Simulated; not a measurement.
```xyz
11

C    -1.4872    1.1882   -0.0932
N    -0.8824   -0.1193   -0.0489
C    -1.1414   -0.9702    0.8016
C    -0.5291   -2.3348    0.8699
Cl   -2.3218   -0.6881    2.1145
H    -1.0824    1.7414   -0.9373
H    -2.5701    1.1170   -0.2082
H    -1.2846    1.7474    0.8219
H    -1.3043   -3.0975    0.7971
H    -0.0166   -2.4687    1.8225
H     0.1765   -2.4436    0.0504
```

Method: RHF/def2-SVP.

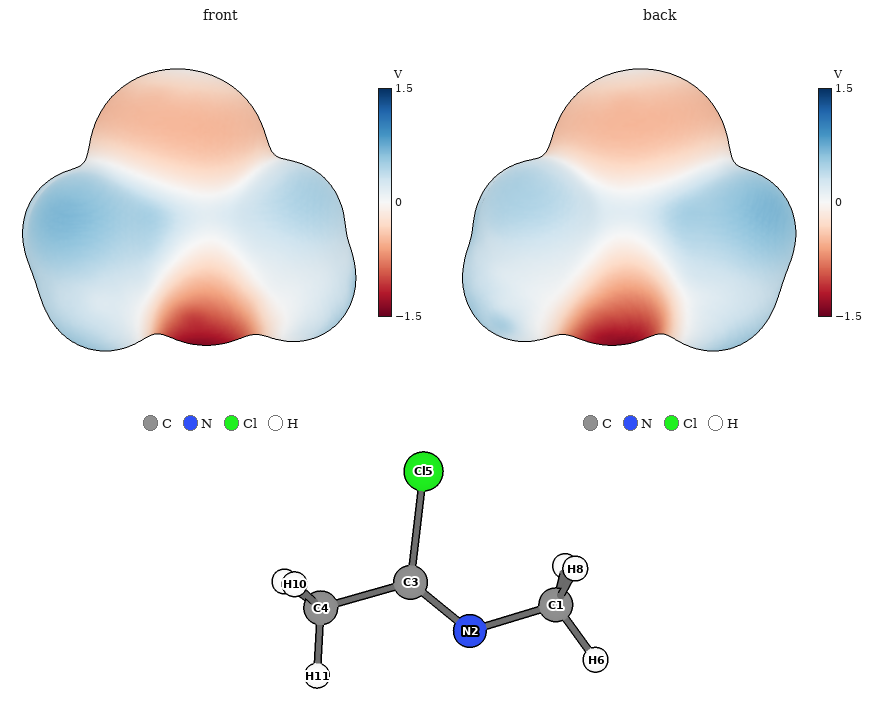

C3H6ClN (SMILES CN=C(C)Cl). The electrostatic potential painted on the density surface at 0.001 e/bohr³, seen from the front and from behind; the colour scale runs from red (negative) to blue (positive). The bare structure is drawn below in the same view.

Where is the surface potential most negative and most positive?

The most negative region (about −1.3 V) lies over N2, the most positive (about +0.7 V) over H9 and H10. N2 is a likely acceptor of a hydrogen bond.

The run behind this (11 atoms in its input) took 57 s of wall time on one thread of Intel Xeon Platinum 8488C (Sapphire Rapids), with a peak memory of 0.22 GiB. The host was shared with other jobs. The program was a development build.
